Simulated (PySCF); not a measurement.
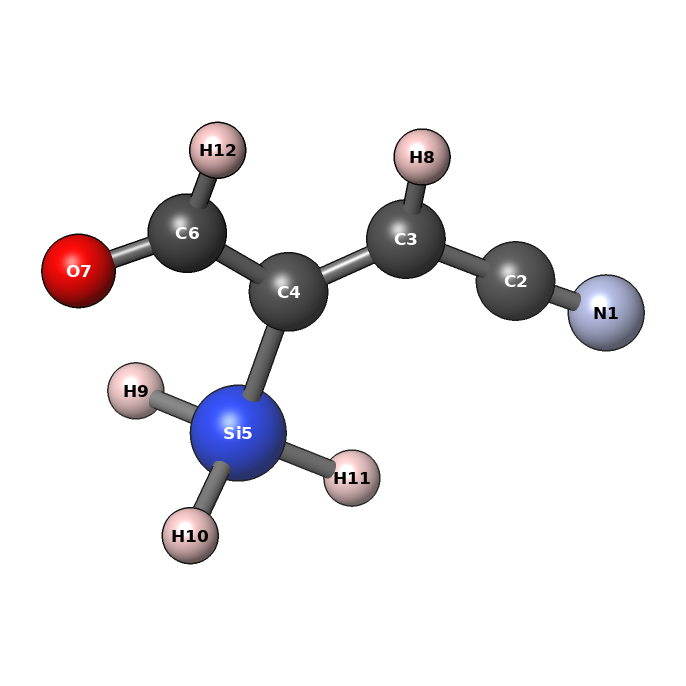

The geometry was computed by an optimisation with PBE0-D3(BJ)/def2-SVP. No frequency run is at hand to confirm it as a minimum. Method: delta-SCF UKS SCAN, def2-TZVP on the ionised atom, pcseg-1 elsewhere, spin-free X2C (PySCF 2.14.0).

Give the core-electron binding energies (to vacuum; p and d levels without spin–orbit splitting) of N1 1s, C2 1s, C3 1s, C4 1s, Si5 1s, Si5 2p, C6 1s, O7 1s.

```csv
atom,level,binding energy (eV)
N1,1s,405.9
C2,1s,293.1
C3,1s,292.9
C4,1s,291.8
Si5,1s,1850.9
Si5,2p,107.8
C6,1s,294.3
O7,1s,538.9
```

Cost: the PySCF run behind this (12 atoms in its input) took 69 s of wall time on one thread of Arm Neoverse V1, with a peak memory of 0.52 GiB. The host was shared with other jobs.
